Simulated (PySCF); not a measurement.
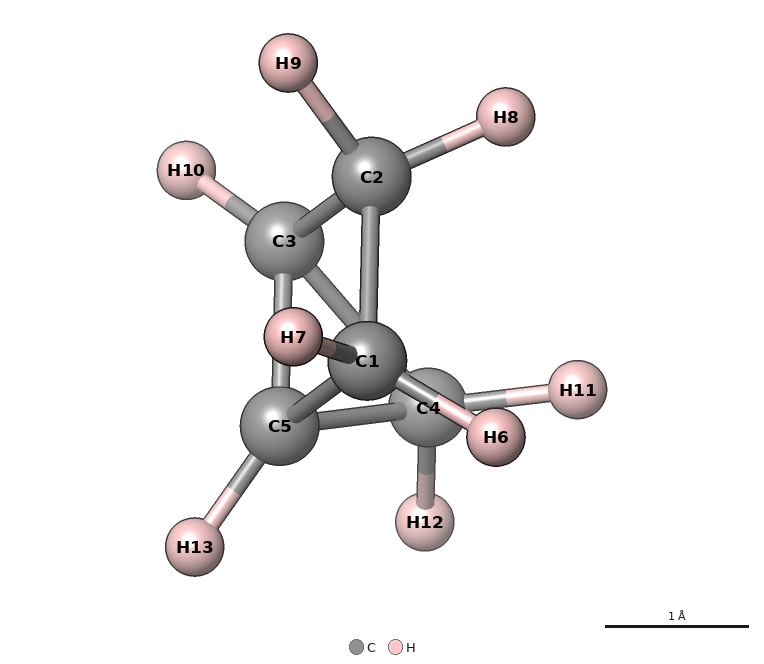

Orthographic view. Atoms fade into the background with distance from the viewer. Geometry: a distorted geometry made from a computed GFN2-xTB structure, not a minimum.

Write a Z-matrix (Å, degrees) in the order of the atom numbers, with these reference atoms: 2 to 1; 3 to 2, 1; 4 to 3, 2, 1; 5 to 3, 2, 1; 6 to 1, 2, 3; 7 to 1, 6, 5; 8 to 2, 3, 5; 9 to 2, 8, 3; 10 to 3, 5, 4; 11 to 4, 5, 3; 12 to 4, 11, 5; 13 to 5, 3, 10.

```
C  
C    1   1.481
C    2   1.428   1    96.9
C    3   1.610   2   101.5   1   -58.4
C    3   1.420   2    87.8   1    -2.1
H    1   1.080   2   121.6   3   112.6
H    1   1.128   6   105.6   5   144.1
H    2   1.043   3   113.6   5   120.2
H    2   1.108   8   104.5   3  -122.7
H    3   1.106   5   131.1   4   107.2
H    4   1.078   5   125.1   3   102.5
H    4   1.202  11   103.5   5  -136.8
H    5   1.043   3   137.1  10     2.9
```

The PBE0/pcSseg-1 NMR shielding run behind this (13 atoms in its input) took 9 s on one thread (processor not recorded).
